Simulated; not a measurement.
**What Te2As (built on the sites of a database entry of BiO2) distorts into**

Aim: this structure of Te2As (built on the sites of a database entry of BiO2) is to be tested for unstable modes, and one is followed downhill.

Method: DFT LDA, scalar-relativistic, plane waves, PAW.

The structure was built from a prototype and need not be the compound's stable phase.

## Step 1: The structure

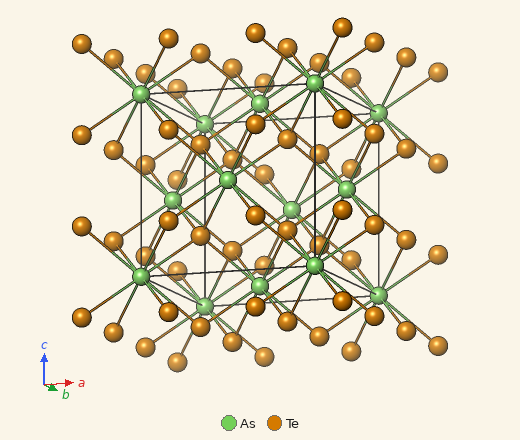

The starting structure, seen from a free direction (arsenic green, tellurium orange). This picture shows the conventional cell, with its axes. Some periodic images of atoms are drawn too.

## Step 2: Phonons on a q mesh

The cell comes from relaxations at this level that are not shown. Stability and thermal properties need the whole zone. Linear response on a 2×2×2 q mesh gives force constants as far as a supercell of that size would.

Input file input.yaml:

```yaml
crystal:
  lattice:
    - [0.0, 3.4682328996, 3.4682328996]
    - [3.4682328996, 0.0, 3.4682328996]
    - [3.4682328996, 3.4682328996, 0.0]
  atoms:
    - { symbol: As, position: [0.0, 0.0, 0.0] }
    - { symbol: Te, position: [0.75, 0.75, 0.75] }
    - { symbol: Te, position: [0.25, 0.25, 0.25] }
kpoints:
  mp_grid: { grid: [10, 10, 10] }
hamiltonian:
  xc: lda
scf:
  occupations: { method: methfessel_paxton, width: 0.15 }
output:
  eigenvalues: true
phonons:
  method: dfpt
  qmesh: [2, 2, 2]
  temperatures: { t_max: 1000, t_step: 50 }
  qpath:
    path:
      - [[0.0, 0.0, 0.0], [0.5, 0.0, 0.5], [0.625, 0.25, 0.625]]
      - [[0.375, 0.375, 0.75], [0.0, 0.0, 0.0], [0.5, 0.5, 0.5], [0.5, 0.25, 0.75], [0.5, 0.0, 0.5]]
    npoints: 10
```

Started as:

```
> dft run input.yaml --threads 8 --pin off --max-ram 14336MiB --backend cpu --events-out ev --progress --plain --runs-dir out
```

Numbers of over 12 decimals in the logs are rounded to 6 here.

What it wrote:

```text
Engine: dft, aarch64-unknown-linux-gnu
Pseudopotentials: kind: paw
Pseudopotential: As, paw, valence charge 15, recommended cutoff 420 eV (normal), As.paw
Pseudopotential: Te, paw, valence charge 16, recommended cutoff 420 eV (normal), Te.paw
Functional definition: SPW92
  exchange = slater_x
  correlation = pw_c
Crystal: 3 atoms, lattice volume = 83.436 Å³
Basis set: ecut = 420 eV, 1639 PW (Γ), exchange–correlation on 72×72×72 points (8 copies of the dense FFT grid, shifted against one another)
Bands: 29, of which v1, the nominal top of the filled ones, is band 24 counted from 1 (23 counted from 0)
Symmetry: 48 space group operations
k-points: 47 of 1000
Non-local potential: As, projectors of the file, l = 0: 2, l = 1: 2, l = 2: 3, l = 3: 1
Non-local potential: Te, projectors of the file, l = 0: 2, l = 1: 2, l = 2: 2, l = 3: 2
PAW form: soft (Blöchl's): semilocal exchange-correlation on the pseudo side does not see the compensation charge
PAW frozen core: As, regenerated for the run's functional, and the local potential with it (the file was generated under x = pbe(κ = 0.804, μ = 0.219515), c = pbe(β = 0.066725))
PAW frozen core: Te, regenerated for the run's functional, and the local potential with it (the file was generated under x = pbe(κ = 0.804, μ = 0.219515), c = pbe(β = 0.066725))
PAW one-centre angular grid: As, 590 points (default); XC on 64 Gauss nodes
PAW one-centre angular grid: Te, 590 points (default); XC on 64 Gauss nodes
Initial density: superposition of atomic densities (neutral atoms: chi_scale 0, normalization atom), corrected by the library's trained network
Initial wavefunctions: pseudopotential atomic-orbital guess
Functional: x = slater, c = lda
SCF iter   1: F=—  HF=-18427.063825 eV  |F-HF|=—  |Δ(HF+E_count)|=         —  Δρ=6.42e-3  dr2=5.28e-2  ethr=1.77e-3  ⟨swp⟩=6.6  Hψ=5883  notcnv=0
preconditioner: auto → LDOS  [metal: Δε(μ)=0.044 eV  Ē_g=9.076 eV  σ=0.150 eV  W_gap=0.24  n_scr=14 (ndim 8)  ℏωp=16.8 eV  f_vac=0.052  D(μ)=2.75/eV (n_scr^D=14)  β→1.0]
SCF iter   2: F=—  HF=-18427.047265 eV  |F-HF|=—  |Δ(HF+E_count)|=   1.66e-2  S|Δr|=    0.00e0  Δρ=9.47e-4  dr2=8.55e-4  ethr=1.12e-4  ⟨swp⟩=1.4  Hψ=1757  notcnv=0  defer=1
SCF iter   3: F=—  HF=-18427.047219 eV  |F-HF|=—  |Δ(HF+E_count)|=   4.58e-5  S|Δr|=    0.00e0  Δρ=4.48e-4  dr2=2.21e-4  ethr=1.82e-6  ⟨swp⟩=3.0  Hψ=2878  notcnv=0  defer=1
SCF iter   4: F=—  HF=-18427.046860 eV  |F-HF|=—  |Δ(HF+E_count)|=   3.59e-4  S|Δr|=    0.00e0  Δρ=1.40e-4  dr2=1.25e-5  ethr=4.70e-7  ⟨swp⟩=2.0  Hψ=1964  notcnv=0  defer=1
SCF iter   5: F=—  HF=-18427.046859 eV  |F-HF|=—  |Δ(HF+E_count)|=   1.14e-6  S|Δr|=    0.00e0  Δρ=1.84e-5  dr2=3.72e-7  ethr=2.66e-8  ⟨swp⟩=2.0  Hψ=1958  notcnv=0  defer=1
SCF iter   6: F=—  HF=-18427.046859 eV  |F-HF|=—  |Δ(HF+E_count)|=   5.00e-9  S|Δr|=    0.00e0  Δρ=3.49e-6  dr2=1.09e-8  ethr=7.91e-10  ⟨swp⟩=2.3  Hψ=2420  notcnv=0  defer=1
SCF iter   7: F=—  HF=-18427.046859 eV  |F-HF|=—  |Δ(HF+E_count)|=   1.79e-9  S|Δr|=    0.00e0  Δρ=7.88e-7  dr2=4.13e-10  ethr=2.31e-11  ⟨swp⟩=2.0  Hψ=2438  notcnv=0  defer=1
SCF iter   8: F=—  HF=-18427.046859 eV  |F-HF|=—  |Δ(HF+E_count)|=  2.84e-10  S|Δr|=    0.00e0  Δρ=1.61e-7  dr2=1.51e-11  ethr=1.00e-12  ⟨swp⟩=2.0  Hψ=2439  notcnv=0  defer=1
SCF iter   9: F=-18427.046859 eV  HF=-18427.046859 eV  |F-HF|=3.64e-12  |Δ(HF+E_count)|=    0.00e0  S|Δr|=    0.00e0  Δρ=2.30e-8  dr2=3.15e-13  ethr=1.00e-12  ⟨swp⟩=9.4  Hψ=6391  notcnv=0
SCF 1 converged in 9 iterations: F = -18427.046859 eV  dr2 = 3.15e-13
  greatest PAW one-centre occupation: 0.999 electrons in one spin orbital (limit 2), on the As atom at site 0 (counted from 0), in its partial waves of l = 2
phonons: the bands overlap, so this run is a metal and interpolates without the dipole-dipole term. If the crystal is really an insulator or semiconductor, its LO-TO splitting is missing
NSCF: frozen V_eff on 47 k-points
WARN: eigensolver did not converge in 2 slots of this pass, the one above among them; of largest residual over every band (k=29): 1 band(s) unlocked (lowest unlocked band 28, counted from 0; max residual 3.27e-4 eV among the unlocked bands, 3.27e-4 eV over every band); of lowest unlocked band (k=26): band 28
NSCF: frozen V_eff on 102 k-points
DFPT response loops at q = (0, 0, 0) (fractional): preconditioner auto → Kerker (q_TF=auto, 2.479 Å⁻¹) (partly filled bands, converged f_vac=0.054); β = 1.00, the filter's whole step (`scf.mixing.beta` (0.50) is not read by the response loops under this deck's `scf.mixing.preconditioner`; to damp them name `kerker` or `kerker_dos`, under which they read `scf.mixing.beta`, and type it under 1.00, their step now; both keys bind the ground state too); Broyden in place of MSR1
NSCF: frozen V_eff on 564 k-points
DFPT response loops at q = (0, 0, -0.5) (fractional): mixed as the last ones told, above
NSCF: frozen V_eff on 342 k-points
DFPT response loops at q = (0, -0.5, -0.5) (fractional): mixed as the last ones told, above
SCF converged after 9 iterations
Stability not checked: this state was not tested for a lower state beside it, because cold or Methfessel-Paxton smearing, or corrected tetrahedra, fill the levels in a way that the test cannot read (fill_not_monotonic; see scf.lower_state_search)
Free energy (F): -18427.046859 eV
Harris-Foulkes:  -18427.046859 eV  (|F-HF|=3.64e-12)
Internal energy: -18427.042062 eV  (E = F + TS)
E sigma→0 (E₀):  -18427.045659 eV
Entropy (-TS):   -0.004797 eV (-1.599 meV/atom)
Fermi energy:    10.090676 eV
--- Per-component energies (eV) ---
  E_band       = -739.556710
  E_kinetic    = 466.670018
  E_local      = -4168.072016  (includes V_loc(G=0)·N_el)
  E_nonlocal   = -1275.892505
  E_hartree    = 2530.953377
  E_xc         = -327.378373
  E_vxc        = -289.985062  (∫ρ·V_xc dr)
  E_paw        = -10771.204823  (= ΣΔE_a)
  E_vpaw       = -534.183626  (= ΣTr[D̂ρ^β])
  E_aug_tail   = -0.000290  (compensation charges beyond the density's cutoff)
  E_ewald      = -4885.550002
  E_core_change = 3.432552  (= ΣΔE_core)
  E_smearing   = -0.004797  (= −TS)
  E_closure    = -0.000000  (closes the sum)
  Σ components = -18427.046859   (vs F -18427.046859, Δ=0.00e0)
--- Band table (eV; the first three rows and the last of 47) ---
  k-point 0: bands = [... 20 lower, 6.5760, 6.9472, 6.9472, 6.9472, 11.0469, 11.0469, 11.0469, 14.3117, ... 1 higher]
  k-point 1: bands = [... 20 lower, 6.3321, 7.1930, 7.1930, 7.8311, 10.9414, 10.9626, 10.9626, 14.6932, ... 1 higher]
  k-point 2: bands = [... 20 lower, 6.0765, 7.4542, 7.4542, 8.9371, 10.9034, 10.9272, 10.9272, 15.6255, ... 1 higher]
  k-point 46: bands = [... 20 lower, 7.2361, 7.3652, 10.6870, 10.8355, 11.2878, 11.8783, 12.0797, 15.8743, ... 1 higher]
--- Phonons (Γ-DFPT): 2 representative perturbations + reference (Σ response iterations 6) ---
  ASR residual: 4.795e-5 → 0.000e0 eV/Å²; symmetrization residual: 6.995e-7 eV/Å²
  ASR residual per site (eV/Å²): 4.79e-5 2.18e-5 2.18e-5
  Γ frequencies (cm⁻¹): 0.00 0.00 0.00 50.11 50.11 50.11 84.47 84.47 84.47
--- Phonons (arbitrary-q DFPT): 3 irreducible q on the 2×2×2 mesh ---
  q = [0.0000, 0.0000, 0.0000] (star 1, of the zone-centre solve; hermiticity 7.74e-7, symmetrization 2.30e-11): -0.00 0.00 0.00 50.11 50.11 50.11 84.47 84.47 84.47
  q = [0.0000, 0.0000, -0.5000] (star 4, 2 solved perturbations on 282 of 1000 k-point pairs; hermiticity 8.95e-6, symmetrization 3.28e-11): -51.25 -38.26 -38.26 25.66 25.66 49.34 49.34 75.05 91.95
  q = [0.0000, -0.5000, -0.5000] (star 3, 4 solved perturbations in 546 linear systems a pass and spin channel, the states on 171 of 1000 k-point pairs; hermiticity 3.12e-6, symmetrization 2.81e-12): -72.46 -61.19 -61.19 43.50 43.50 62.92 86.98 86.98 108.26
  sum rule: each row above includes the acoustic sum rule's correction from the zone centre's row sums; it moved no ω² by more than (0.42 cm⁻¹)²
  mesh force constants: q→R imaginary residual 1.12e-16; ASR residual 4.795e-5 → 0.000e0 eV/Å²; symmetrization residual 2.220e-15 eV/Å²
  interpolated dispersion: 62 rows × 9 modes
  density of states and harmonic sums: on the 16×16×16 q-mesh, interpolated from the force constants of a 2×2×2 supercell (no non-analytic term)
  largest difference from the sums on the solved wave vectors: F 1.44e-2 eV, S 4.14e-5 and C_V 1.54e-5 eV/K
  zero-point energy: 0.021617 eV/cell   skipped modes (ω ≤ 0): 431, of them read as no rigid motion or as one in doubt: 428 (3.178e0 modes/cell left out, lowest -72.46 cm⁻¹)   left out of the sums: 3.53e-1 of the cell's modes: C_V's classical limit lies that fraction below 3 k_B per atom; for a crystal, a wire or a layer, F and S can be off by more, and a phonons.interpolated_qmesh denser along its periods is the remedy for the sampling
```

It took 52 s on 8 threads of Arm Neoverse V1, shared host; peak memory 1.8 GiB.

In the SCF lines HF is the Harris–Foulkes energy and dr2 the Hartree energy of the density residual, in eV; the loop may stop once dr2 is under the threshold and the program's other checks hold. Hψ counts applications of the Hamiltonian.

This step gave:

| Quantity | Value |
| --- | --- |
| volume per atom | 27.81 Å³ |
| gap on the k-mesh | 0 eV |
| sum-rule residual before enforcement | 4.79e-5 eV/Å² |
| lowest frequency on the path | -72.46 cm⁻¹ |
| point group | m-3m |
| highest frequency on the path or at a solved wavevector | 108.3 cm⁻¹ |
| highest optical mode at the zone centre (no LO-TO term) | 84.47 cm⁻¹ |
| lowest optical zone-centre mode | 50.11 cm⁻¹ |
| lowest mode on the q mesh (acoustic modes at Γ apart) | -72.46 cm⁻¹ |

Frequencies (cm⁻¹) solved at each irreducible wavevector; negative means imaginary. Frequencies by wavevector, by row:

| q in reciprocal lattice units | star | mode 1 | mode 2 | mode 3 | mode 4 | mode 5 | mode 6 | mode 7 | mode 8 | mode 9 |
| --- | --- | --- | --- | --- | --- | --- | --- | --- | --- | --- |
| 0 0 0 | 1 | 0 | 0 | 0 | 50.1 | 50.1 | 50.1 | 84.5 | 84.5 | 84.5 |
| 0 0 -0.5 | 4 | -51.2 | -38.3 | -38.3 | 25.7 | 25.7 | 49.3 | 49.3 | 75 | 92 |
| 0 -0.5 -0.5 | 3 | -72.5 | -61.2 | -61.2 | 43.5 | 43.5 | 62.9 | 87 | 87 | 108.3 |

Interpolated from a 2×2×2 q mesh. The phonon branches at the labelled points (cm⁻¹):

| point | branch 1 | branch 2 | branch 3 | branch 4 | branch 5 | branch 6 | branch 7 | branch 8 | branch 9 |
| --- | --- | --- | --- | --- | --- | --- | --- | --- | --- |
| Γ | 0 | 0 | 0 | 50 | 50 | 50 | 84 | 84 | 84 |
| X | -72 | -61 | -61 | 44 | 44 | 63 | 87 | 87 | 108 |
| U | -62 | -55 | -53 | 16 | 27 | 61 | 78 | 88 | 101 |
| jump to K | -62 | -55 | -53 | 16 | 27 | 61 | 78 | 88 | 101 |
| Γ | 0 | 0 | 0 | 50 | 50 | 50 | 84 | 84 | 84 |
| L | -51 | -38 | -38 | 26 | 26 | 49 | 49 | 75 | 92 |
| W | -61 | -47 | -46 | -27 | -27 | 71 | 71 | 94 | 98 |
| X | -72 | -61 | -61 | 44 | 44 | 63 | 87 | 87 | 108 |

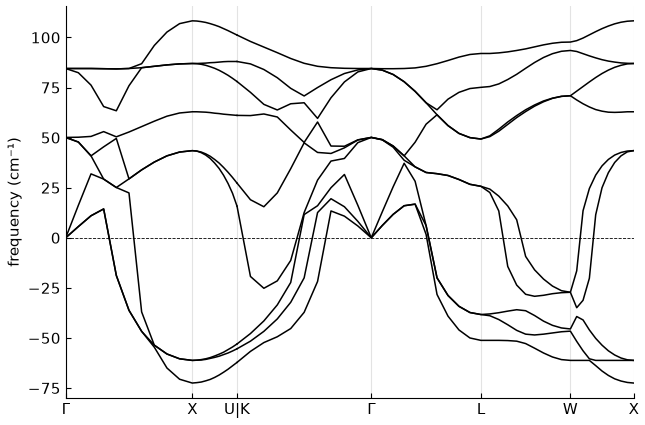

Phonon branches along the path.

Symmetry leaves 3 wavevectors to solve. The lowest mode among them, the acoustic zeros apart, lies at q = (0, -0.5, -0.5) and is imaginary, 72.5i cm⁻¹, so the energy falls along it.

## Step 3: The mode frozen in, largest atomic shift 0 Å

The mode followed lies at q = (0, -0.5, -0.5) with frequency 72.5i cm⁻¹, the softest among the wavevectors solved. At small amplitude the distorted cell has space group no. 137 by a symmetry search on the positions. The undistorted cell that holds it gives the zero of energy on the same k mesh.

System of this step: Te2As (built on the sites of a database entry of BiO2). The structure is cubic, space group Fm-3m (No. 225). The conventional cell has a = 6.936 Å, b = 6.936 Å, c = 6.936 Å, α = 90.00°, β = 90.00°, γ = 90.00°. As has 8 Te at 3.00 Å nearest. Te has 4 As at 3.00 Å nearest. Farther neighbours and most contacts between anions are not listed.

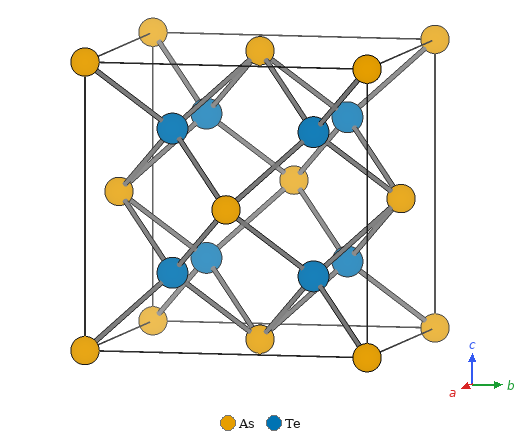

The cell of this step (arsenic orange, tellurium blue). Some periodic images of atoms are drawn too.

Input file input.yaml:

```yaml
crystal:
  lattice:
    - [0.0, -3.4682328996, -3.4682328996]
    - [0.0, 3.4682328996, -3.4682328996]
    - [6.9364657992, 0.0, 0.0]
  atoms:
    - { symbol: As, position: [0.5, 0.5, 0.5] }
    - { symbol: As, position: [0.0, 0.0, 0.0] }
    - { symbol: Te, position: [0.0, 0.5, 0.25] }
    - { symbol: Te, position: [0.5, 0.0, 0.75] }
    - { symbol: Te, position: [0.0, 0.5, 0.75] }
    - { symbol: Te, position: [0.5, 0.0, 0.25] }
kpoints:
  mp_grid: { grid: [6, 6, 4] }
hamiltonian:
  xc: lda
scf:
  occupations: { method: methfessel_paxton, width: 0.15 }
output:
  forces: true
  stress: true
  eigenvalues: true
```

What it wrote:

```text
[...]
Crystal: 6 atoms, lattice volume = 166.872 Å³
Basis set: ecut = 420 eV, 3299 PW (Γ)
Bands: 57, of which v1, the nominal top of the filled ones, is band 47 counted from 1 (46 counted from 0)
Symmetry: 32 space group operations
[...]
k-points: 30 of 144
[...]
k-point 0: bands = [... 43 lower, 6.9499, 6.9499, 10.1451, 10.5849, 10.5849, 11.0447, 11.0482, 11.0482, ... 6 higher]
  k-point 1: bands = [... 43 lower, 7.8804, 7.8804, 9.8188, 9.9801, 9.9801, 10.1560, 10.5455, 11.3598, ... 6 higher]
  k-point 2: bands = [... 43 lower, 8.6727, 8.9552, 8.9552, 8.9552, 8.9552, 9.4780, 9.4780, 12.0743, ... 6 higher]
  k-point 29: bands = [... 43 lower, 7.4789, 10.5325, 10.5325, 10.8911, 10.8911, 11.2262, 11.2262, 12.0024, ... 6 higher]
[key lines of the parts left out:]
SCF converged after 6 iterations
Free energy (F): -36854.144545 eV
Fermi energy:    10.061488 eV
P = ⅓ Tr σ = -0.1157 GPa (-1.157 kbar)
```

Run time: 2.2 s. Hardware: 8 threads; peak memory 0.72 GiB.

Numbers from this step:

* pressure: -0.1157 GPa
* energy from the undistorted cell: 0 meV/atom

The run ends at a pressure of -0.12 GPa.

## Step 4: The mode frozen in, largest atomic shift 0.45 Å

The atoms are moved along the unstable eigenvector, the largest shift by 0.45 Å, with the cell fixed.

input.yaml, the sections that differ from step 3:

```yaml
crystal:
  lattice:
    - [0.0, -3.4682328996, -3.4682328996]
    - [0.0, 3.4682328996, -3.4682328996]
    - [6.9364657992, 0.0, 0.0]
  atoms:
    - { symbol: As, position: [0.5, 0.5, 0.5] }
    - { symbol: As, position: [0.0, 0.0, 0.0] }
    - { symbol: Te, position: [0.0, 0.5, 0.185125464] }
    - { symbol: Te, position: [0.5, 0.0, 0.814874536] }
    - { symbol: Te, position: [0.0, 0.5, 0.685125464] }
    - { symbol: Te, position: [0.5, 0.0, 0.314874536] }
# kpoints, hamiltonian, scf, output: as in step 3
```

What it wrote:

```text
[...]
Crystal: 6 atoms, lattice volume = 166.872 Å³
Basis set: ecut = 420 eV, 3299 PW (Γ)
Bands: 57, of which v1, the nominal top of the filled ones, is band 47 counted from 1 (46 counted from 0)
Symmetry: 16 space group operations
[...]
k-points: 30 of 144
[...]
k-point 0: bands = [... 43 lower, 7.0158, 7.3541, 10.0024, 10.0024, 10.2089, 10.4654, 11.3033, 12.2117, ... 6 higher]
  k-point 1: bands = [... 43 lower, 7.5423, 7.5423, 9.7411, 9.8865, 10.0394, 10.0394, 10.3962, 11.4032, ... 6 higher]
  k-point 2: bands = [... 43 lower, 7.9406, 8.4953, 8.4953, 9.4526, 9.4526, 9.9843, 9.9843, 11.1537, ... 6 higher]
  k-point 29: bands = [... 43 lower, 7.9418, 8.8796, 8.8796, 11.2135, 11.2135, 11.8859, 11.8859, 11.8859, ... 6 higher]
[key lines of the parts left out:]
SCF converged after 6 iterations
Free energy (F): -36854.393984 eV
Fermi energy:    9.759705 eV
P = ⅓ Tr σ = 0.5637 GPa (5.637 kbar)
```

Wall time 2.8 s (8 threads); peak memory 0.7 GiB.

Numbers from this step:

- pressure: 0.5637 GPa
- energy from the undistorted cell: -41.70 meV/atom

The energy, extrapolated to zero smearing, is -41.70 meV/atom against the undistorted cell.

The run ends at a pressure of 0.56 GPa, with forces up to 0.048 eV/Å.

## Step 5: Energy along the mode, all amplitudes (two of the runs are shown above)

An imaginary frequency means negative curvature, so the energy should fall and then rise again as anharmonic terms take over.

Numbers from this step:

| Quantity | Value |
| --- | --- |
| depth at the lowest point sampled | 41.70 meV/atom |
| largest atomic shift at that point | 0.45 Å |

Table of energy from the parent by largest atomic shift:

| largest atomic shift (Å) | energy from the parent (meV/atom) |
| --- | --- |
| 0.000 | 0 |
| 0.040 | -1.44 |
| 0.080 | -4.30 |
| 0.140 | -9.83 |
| 0.220 | -21.0 |
| 0.320 | -34.9 |
| 0.450 | -41.7 |
| 0.600 | -18 |

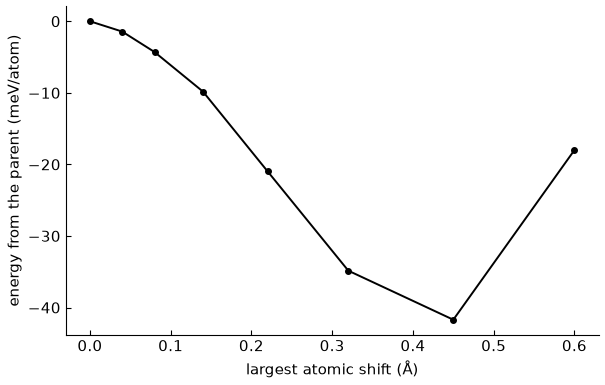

Energy from the parent, plotted against largest atomic shift.

Displacement at unit largest shift by atom:

| atom | x (Å) | y (Å) | z (Å) | size |
| --- | --- | --- | --- | --- |
| As1 | 0.00 | 0.00 | 0.00 | 0.00 |
| As2 | 0.00 | 0.00 | 0.00 | 0.00 |
| Te3 | -1.00 | 0.00 | 0.00 | 1.00 |
| Te4 | 1.00 | 0.00 | 0.00 | 1.00 |
| Te5 | -1.00 | 0.00 | 0.00 | 1.00 |
| Te6 | 1.00 | 0.00 | 0.00 | 1.00 |

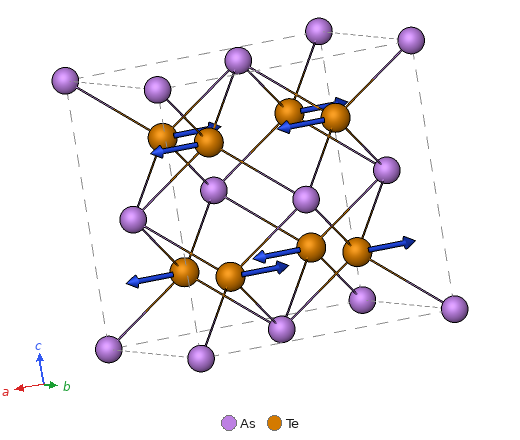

Displacement at unit largest shift as arrows, the longest 1 Å. Some periodic images of atoms are drawn too.

The lowest of the steps tried is at 0.45 Å, 41.7 meV/atom below the parent; the bottom of the well need not coincide with a step.

(Continued in part 2 of 3.)

[Logs are printed without paths, hosts, clocks, repeated set-up lines and the standing remarks that a program may print on its own settings, such as how far it seeks lower states.]

[Hosts, paths, dates, database ids (printed as entryN), source tags and the programs' standing remarks are cut or masked in the printed files.]
